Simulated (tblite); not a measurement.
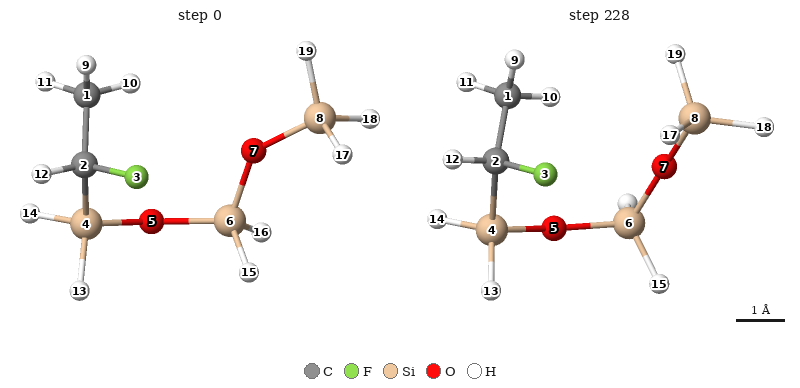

The structure of C2H11FO2Si3 before (left) and after (right) a relaxation, at one scale.

A ball-and-stick model, seen at a tilt.

Method: GFN2-xTB geometry optimisation, gas phase (tblite 0.8.0). 

What changed between the two?

After 228 geometry steps the energy has fallen by 39.8 kJ/mol. The atom that moves furthest after the best rigid fit is H17 (1.63 Å). Largest moves by element: H 1.63 Å, Si 0.61 Å, C 0.45 Å, O 0.45 Å, F 0.26 Å. Among the contacts that change: C2–Si4 1.867 → 1.923 Å, Si4–H13 1.505 → 1.460 Å, Si4–O5 1.653 → 1.611 Å, O7–Si8 1.657 → 1.626 Å. Bond angles that change, for instance: Si6–O7–Si8 138.3° → 166.9°, Si4–O5–Si6 138.5° → 158.6°, H15–Si6–H16 108.5° → 118.4°. Among other motions, groups turn about O5–Si6 by about 30°.

Timing: the GFN2-xTB geometry optimisation behind this (19 atoms in its input) took 3.6 s of wall time on one thread of Arm Neoverse N1, with a peak memory of 0.18 GiB. The host was shared with other jobs.
